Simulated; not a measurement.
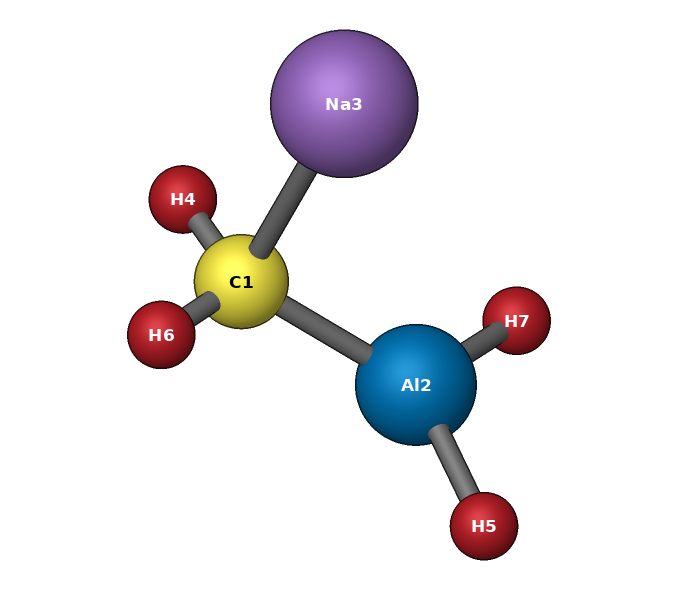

The questions are on Mulliken charges. The computed structure is the end point of a PBE0-D4/def2-TZVP optimisation. No frequency run is at hand to confirm it as a minimum. Method: RKS PBE0-D4/def2-TZVP.

List the Mulliken charges.

| atom | value (e) |
| --- | --- |
| C1 | −0.88 |
| Al2 | 0.28 |
| Na3 | 0.60 |
| H4 | 0.14 |
| H5 | −0.14 |
| H6 | 0.14 |
| H7 | −0.14 |

Mulliken values depend strongly on the basis set and can even reverse the polarity of a bond.

Cost: the PBE0-D4/def2-TZVP run behind this (7 atoms in its input) took 16 s of wall time on 2 threads of Arm Neoverse V1. The host was shared, so the time is rough. The program was a development build.
